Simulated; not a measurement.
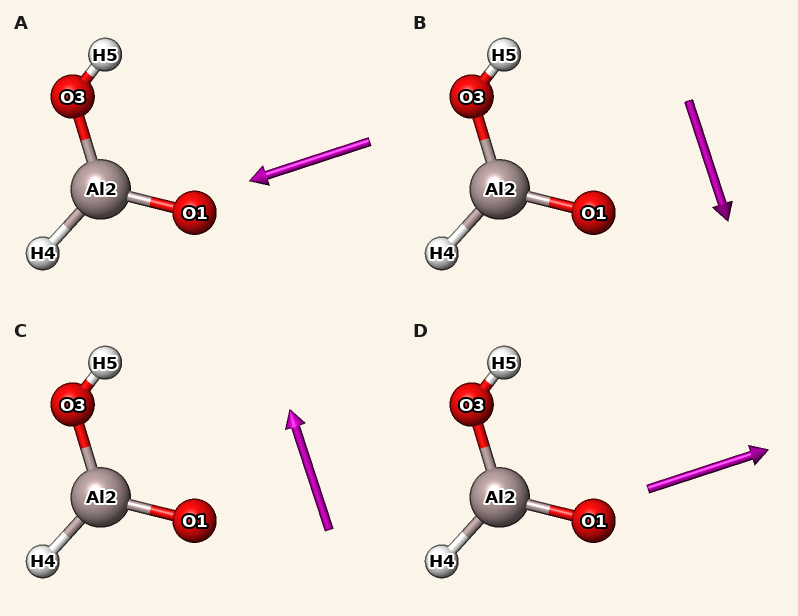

The same molecule four times, each with an arrow. The species is neutral and a spin doublet. Computed geometry: PBE-D4/def2-SVP optimisation. No frequency run is at hand to confirm it as a minimum. Level of theory: UKS PBE-D4/def2-SVP.

### Which arrow points along the dipole moment, from the negative to the positive end?

C. The dipole moment is 1.23 D; it points from the side of O1, H4 to the side of H5 (the outermost atoms at the two ends).

Run time: the run behind this (5 atoms in its input) took 16 s of wall time on 2 threads of Arm Neoverse V1. The host was shared, and the program was a development build.
